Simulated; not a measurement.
# CCSDTQ/STO-3G run of CHClO (formyl chloride)

Aim: the electronic atomisation energy of CHClO (formyl chloride) at CCSDTQ/STO-3G, from 5 runs. 

Program for the calculation: unnamed code.

64 further runs of the same task are left out: 64 set aside as unsound or not needed.

**1. The structure to begin with**

CHClO: 4 atoms, total charge 0, spin state singlet. SMILES: `O=CCl`. The shape is that of a GFN2-xTB optimisation.

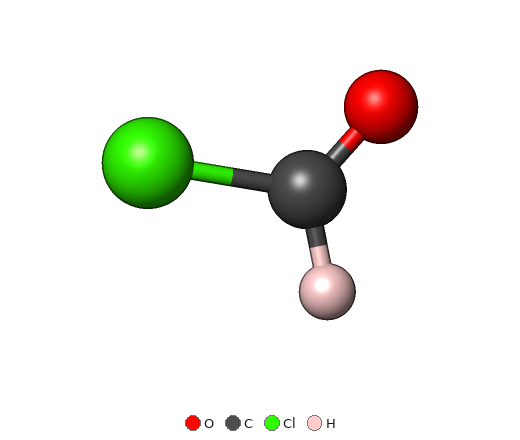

The structure, seen from a chosen angle (oxygen red, carbon dark grey, chlorine green, hydrogen pink).

**2. A single-point energy at CCSDTQ/STO-3G**

molecule.yaml reads:

```yaml
crystal:
  periodic: [false, false, false]
  atoms:
    - {symbol: O, position_ang: [-0.923480, 0.247020, 0.870470]}
    - {symbol: C, position_ang: [-0.159410, 0.075880, -0.012440]}
    - {symbol: Cl, position_ang: [1.389520, -0.680720, 0.203440]}
    - {symbol: H, position_ang: [-0.306630, 0.357830, -1.061480]}
basis:
  gaussian: {orbitals: STO-3G}
total_charge: 0
correlation: {method: ccsdtq, frozen_orbitals: {C: 1, Cl: 5, H: 0, O: 1}}
accuracy: high
scf: {omitted_lower_state_checks: [cluster_reference, increment]}
```

Command:

```bash
$ dft run molecule.yaml --threads 1 --pin off --max-ram 2610MiB --events-out events.jsonl --progress --plain --runs-dir runs
```

The log of the run, cut to the lines that bear on the results:

```text
Warning: RAYON_NUM_THREADS=1 ignored (pool sized by the plan → 1); use --threads N
Functional definition: HF
  name "HF"
[...]
350 factors; integrals over basis functions are off by at most 3.0e-8 eV
[...]
mean field -15411.66735369 eV, -566.3683288447 hartree, gradient 2.1e-8 eV, S^2 0.000000; 0 other end points of the search recorded, 0 dependent functions left out; unrestricted orbitals would lower it
7 core orbitals not correlated: weight in the atoms' cores, before any rotation towards them, 1.000 or more for the frozen orbitals, at most 0.000 for the correlated occupied ones
reference -15411.66735369 eV, -566.3683288447 hartree; 9, 9 occupied and 4, 4 virtual orbitals, 350 factors
second order -3.45007471 eV of doubles, -0.00000000 eV of singles
cycle   1  -3.69608599 eV  change   -2.5e-1 eV  update   8.7e-2
[...]
cycle  23  -4.11460153 eV  change    1.4e-9 eV  update   1.5e-9
Total energy: -15415.78195522 eV, -566.5195376619 hartree
Checks for a lower state left out: cluster_reference, increment
```

Wall time 5.7 s (1 thread of Arm Neoverse V2, shared host); peak memory 0.15 GiB.

**3. The C atom, same level**

molecule.yaml reads:

```yaml
crystal:
  periodic: [false, false, false]
  atoms:
    - {symbol: C, position_ang: [0.000000, 0.000000, 0.000000]}
basis:
  gaussian:
    orbitals: STO-3G
magnetization:
  spin_polarized: true
  initial_magnetization: 2
correlation:
  method: ccsdtq
  frozen_orbitals: {C: 1}
accuracy: high
scf:
  omitted_lower_state_checks: [cluster_reference, increment]
```

Command:

```bash
$ dft run molecule.yaml --threads 1 --pin off --max-ram 2610MiB --events-out events.jsonl --progress --plain --runs-dir runs
```

The log of the run, cut to the lines that bear on the results:

```text
Warning: RAYON_NUM_THREADS=1 ignored (pool sized by the plan → 1); use --threads N
Functional definition: HF
  name "HF"
[...]
15 factors; integrals over basis functions are off by at most 9.8e-10 eV
[...]
mean field -1012.21982732 eV, -37.1983925466 hartree, gradient 0.0e0 eV, S^2 2.000000; 2 other end points of the search recorded, 0 dependent functions left out
1 core orbitals not correlated: weight in the atoms' cores, before any rotation towards them, 1.000 or more for the frozen orbitals, at most 0.000 for the correlated occupied ones
reference -1012.21982732 eV, -37.1983925466 hartree; 3, 1 occupied and 1, 3 virtual orbitals, 15 factors
second order -0.26779434 eV of doubles, 0.00000000 eV of singles
cycle   1  -0.40690292 eV  change   -1.4e-1 eV  update   3.9e-2
[...]
cycle  10  -0.55043897 eV  change   2.3e-11 eV  update  3.3e-12
Total energy: -1012.77026629 eV, -37.2186208057 hartree
Checks for a lower state left out: cluster_reference, increment
```

Wall time 0.56 s (1 thread of Arm Neoverse V2, shared host).

**4. The Cl atom, same level**

molecule.yaml reads:

```yaml
crystal:
  periodic: [false, false, false]
  atoms:
    - {symbol: Cl, position_ang: [0.000000, 0.000000, 0.000000]}
basis:
  gaussian:
    orbitals: STO-3G
scf:
  omitted_lower_state_checks: [cluster_reference, increment]
accuracy: high
correlation:
  method: ccsdtq
  frozen_orbitals: {Cl: 5}
magnetization:
  spin_polarized: true
  initial_magnetization: 1
```

Command:

```bash
$ dft run molecule.yaml --threads 1 --pin off --max-ram 2610MiB --events-out events.jsonl --progress --plain --runs-dir runs
```

The log of the run, cut to the lines that bear on the results:

```text
Warning: RAYON_NUM_THREADS=1 ignored (pool sized by the plan → 1); use --threads N
Functional definition: HF
  name "HF"
[...]
42 factors; integrals over basis functions are off by at most 4.6e-9 eV
[...]
mean field -12368.72316544 eV, -454.5421925083 hartree, gradient 1.9e-13 eV, S^2 0.750000; 3 other end points of the search recorded, 0 dependent functions left out
5 core orbitals not correlated: weight in the atoms' cores, before any rotation towards them, 1.000 or more for the frozen orbitals, at most 0.000 for the correlated occupied ones
reference -12368.72316544 eV, -454.5421925083 hartree; 4, 3 occupied and 0, 1 virtual orbitals, 42 factors
second order 0.00000000 eV of doubles, 0.00000000 eV of singles
cycle   1  0.00000000 eV  change     0.0e0 eV  update    0.0e0
cycle   2  0.00000000 eV  change     0.0e0 eV  update    0.0e0
Total energy: -12368.72316544 eV, -454.5421925083 hartree
Checks for a lower state left out: cluster_reference, increment
```

Wall time 0.52 s (1 thread of Arm Neoverse V2, shared host).

**5. The H atom: a single-point energy at UHF/STO-3G**

molecule.yaml reads:

```yaml
crystal:
  periodic: [false, false, false]
  atoms:
    - {symbol: H, position_ang: [0.000000, 0.000000, 0.000000]}
basis:
  gaussian:
    orbitals: STO-3G
magnetization:
  spin_polarized: true
  initial_magnetization: 1
hamiltonian:
  xc: hf
accuracy: high
```

Run the same way, it converges to -0.46658 Eh (log not shown).

**6. The O atom, same level**

run.yaml reads:

```yaml
crystal:
  periodic: [false, false, false]
  atoms:
    - {symbol: O, position_ang: [0.000000, 0.000000, 0.000000]}
basis:
  gaussian:
    orbitals: STO-3G
magnetization:
  spin_polarized: true
  initial_magnetization: 2
correlation:
  method: ccsdtq
  frozen_orbitals: {O: 1}
accuracy: high
scf:
  omitted_lower_state_checks: [cluster_reference, increment]
```

Run the same way, it converges to -73.80415 Eh (log not shown).

**7. Results**

Level: CCSDTQ/STO-3G, 7 core orbitals frozen.

| quantity | value |
| --- | --- |
| molecule: total energy | -566.51954 Eh |
| molecule: correlation energy (7 core orbitals frozen) | -151.2 mEh |
| molecule: T1 diagnostic | 0.011 |
| C atom: total energy | -37.21862 Eh |
| C atom: correlation energy (1 core orbital frozen) | -20.2 mEh |
| C atom: ⟨S²⟩ of the reference determinant | 2.000 |
| C atom: T1 diagnostic | 0.000 |
| Cl atom: total energy | -454.54219 Eh |
| Cl atom: correlation energy (5 core orbitals frozen) | 0.0 mEh |
| Cl atom: ⟨S²⟩ of the reference determinant | 0.750 |
| Cl atom: T1 diagnostic | 0.000 |
| H atom: total energy | -0.46658 Eh |
| H atom: ⟨S²⟩ | 0.750 |
| O atom: total energy | -73.80415 Eh |
| O atom: correlation energy (1 core orbital frozen) | 0.0 mEh |
| O atom: ⟨S²⟩ of the reference determinant | 2.000 |
| O atom: T1 diagnostic | 0.000 |
| electronic atomisation energy | 13.279 eV |

In words: Taking the molecule apart into free atoms costs 13.28 eV (1281 kJ/mol), before zero-point energy and without spin-orbit coupling. In a minimal basis such a difference can be off by several eV, whatever the method. The restricted solution (molecule) is unstable to spin breaking: an unrestricted one lies lower.
